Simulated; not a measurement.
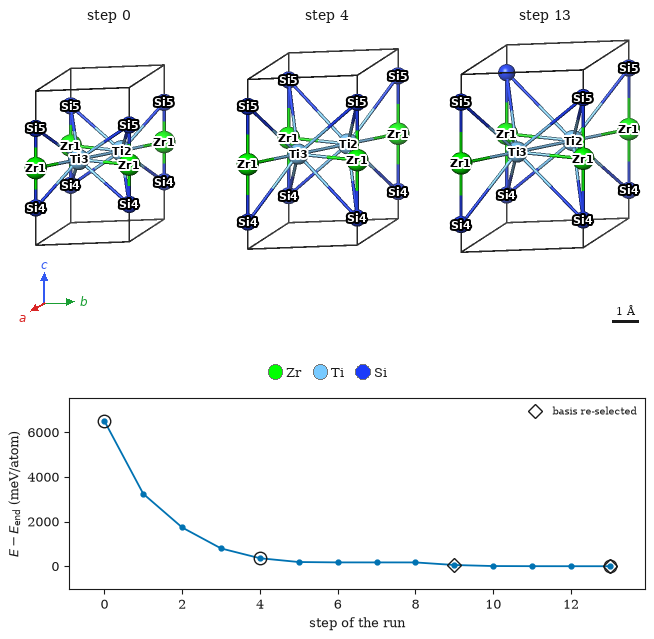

Frames of a relaxation of a crystal of ZrTi2Si2 (a generated structure, set up in P6/mmm) (coarse preliminary run), marked on the history of the run. A ball-and-stick model of the cell of the calculation, seen slightly off an axis.

Method: DFT PBE, scalar-relativistic, plane waves, PAW.

Input
```yaml
crystal:
  lattice:
    - [3.69407687, 0.0, 0.0]
    - [-1.84703844, 3.19916441, 0.0]
    - [0.0, 0.0, 6.24107063]
  atoms:
    - { symbol: Zr, position: [0.0, 0.0, 0.5] }
    - { symbol: Ti, position: [0.33333333, 0.66666667, 0.5] }
    - { symbol: Ti, position: [0.66666667, 0.33333333, 0.5] }
    - { symbol: Si, position: [0.0, 0.0, 0.24246507] }
    - { symbol: Si, position: [0.0, 0.0, 0.75753493] }
basis:
  ecutwfc: 420
kpoints:
  mp_grid: { grid: [6, 6, 4] }
hamiltonian:
  xc: pbe
scf:
  occupations: { method: gaussian, width: 0.1 }
  lower_state_search: "off"
output:
  forces: true
  stress: true
  eigenvalues: true
relax:
  adjacent_minimum: "off"
  f_tol: 0.04
  max_steps: 70
  cell: { stress_tol: 0.4 }
```

Command:
```bash
dft run input.yaml --threads 1 --pin off --max-ram 2560MiB --backend cpu --events-out ev --progress --plain --runs-dir out
```

Question: Describe the path.

Answer: The largest moves relative to the cell, 0.62 Å, are those of Si4 and Si5. Si4 goes along −c. Ti and Zr stay in place. The drawn cell changes as follows: a = b 3.694 → 4.829 Å (+30.7 %), c 6.241 → 7.193 Å (+15.3 %); the volume changes by +97.0 %. Some distances before and after: Ti2–Si4 2.671 → 3.728 Å, Zr1–Si4 1.607 → 2.475 Å, Si4–Si5 3.026 → 2.243 Å, Ti2–Ti3 2.133 → 2.788 Å. New near contacts form: Si4–Si5 (3.03 → 2.24 Å). The space group stays P6/mmm (No. 191). After 11 accepted moves (13 points after the start) the energy has fallen by 6509 meV per atom. The largest force component goes from 42 to 0.0016 eV/Å. Pressure: 173.62 GPa at the start and 0.00 GPa at the end. The SCF was repeated twice at an unchanged geometry on a basis and grid sized afresh for the cell, which shifted the energy by 116 meV per atom at most. The run took 63 s on 1 thread of Arm Neoverse V1 (shared host), peak memory 0.44 GiB. Energy changes below include the shifts from bases selected anew. From step 0 to 4: Si atoms move most (0.57 Å), volume +50.9 %, energy −6151 meV per atom. From step 4 to 13: Si atoms move most (0.02 Å), volume +30.5 %, energy −358 meV per atom.
